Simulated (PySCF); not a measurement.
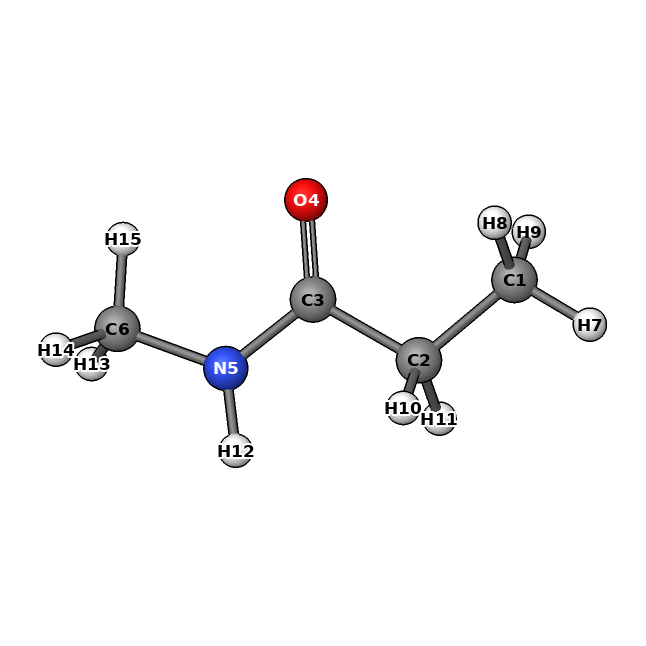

The questions are on isotropic NMR shieldings of the H atoms. Geometry: an end point of a reaction path computed with GFN2-xTB. Properties computed with GIAO PBE0/pcSseg-1 NMR shielding, non-relativistic, gas phase (PySCF 2.14.0).

List the isotropic NMR shieldings of the H atoms.

| atom | σ (ppm) |
| --- | --- |
| H7 | 30.95 |
| H8 | 30.41 |
| H9 | 30.36 |
| H10 | 29.72 |
| H11 | 29.70 |
| H12 | 27.43 |
| H13 | 29.27 |
| H14 | 29.26 |
| H15 | 27.20 |

Timing: the PBE0/pcSseg-1 NMR shielding run behind this (15 atoms in its input) needed 13 s (wall time) on one thread of Intel Xeon Platinum 8488C, with a peak memory of 0.7 GiB. The host was shared with other jobs, which can slow a run.
